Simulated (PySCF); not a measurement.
# Polarizability calculation of C4H5O (charge −1)

The run: polarizability calculation of C4H5O, charge −1, SMILES C=CC(=C)[O-]. Method and program: HF/cc-pVDZ, RHF (PySCF 2.14.0).

The geometry comes from this level: GFN2-xTB.

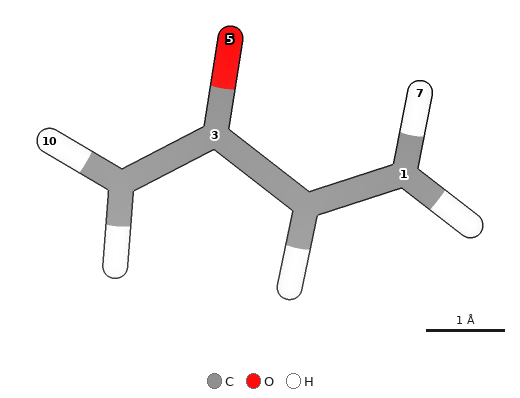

**Figure 1.** The input geometry (stick view, seen at an oblique angle; atoms are numbered from 1 in the order of the input). Bond lengths as drawn: C–C 1.33 to 1.50 Å, C–H 1.08 to 1.09 Å and C–O 1.27 Å.

**Input file (calc.py)**
```python
import numpy
from pyscf import gto, scf
from pyscf.prop.polarizability import rhf

mol = gto.Mole()
mol.atom = [
    ('C', (-0.805570, -1.162000, 1.165250)),
    ('C', (-0.403920, -0.567350, 0.048510)),
    ('C', (0.467910, 0.648460, 0.024750)),
    ('C', (0.759060, 1.105010, -1.233100)),
    ('O', (0.859860, 1.149610, 1.123140)),
    ('H', (-1.436350, -2.044140, 1.184340)),
    ('H', (-0.495270, -0.762610, 2.117670)),
    ('H', (-0.708560, -0.961780, -0.918180)),
    ('H', (0.384230, 0.618300, -2.123730)),
    ('H', (1.378630, 1.976500, -1.388650)),
]
mol.charge = -1
mol.verbose = 3
mol.basis = 'cc-pvdz'
mol.max_memory = 40
mol.build()

calc0 = scf.RHF(mol)
calc0.max_cycle = 60
calc0.direct_scf_tol = 1e-13
calc0.conv_tol = 1e-08
calc0.kernel()

energy = calc0.e_tot
print('E = %.10f Eh' % energy)
pol = rhf.Polarizability(calc0)
alpha = pol.polarizability()
print('isotropic polarizability %.4f bohr^3' % (numpy.trace(alpha) / 3))
alpha_w = pol.polarizability_with_freq(freq=0.0774)
beta = pol.hyper_polarizability()
```

Hardware: 1 thread of Arm Neoverse V2, 24 GiB of memory available, shared host.

Command:
```bash
OMP_NUM_THREADS=1 python calc.py
```

**What the program printed**
```
converged SCF energy = -229.202826037833
E = -229.2028260378 Eh
isotropic polarizability 50.7728 bohr^3
```

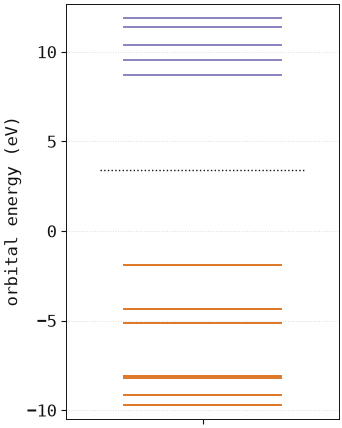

**Figure 2.** Orbital energies near the frontier; the dotted line parts filled from empty levels, and levels within 0.02 eV of each other stand side by side. Highest filled −1.91 eV, lowest empty 8.69 eV, 10.60 eV apart.

**Summary**

- outcome: converged
- total energy: −229.202826 hartree
- basis functions: 95
- HOMO: −1.91 eV
- LUMO: 8.69 eV
- wall time: 2.9 min
- peak memory: 0.11 GiB

**Notes**

The record of the run, not the program, notes: dipole of an ion depends on the origin.
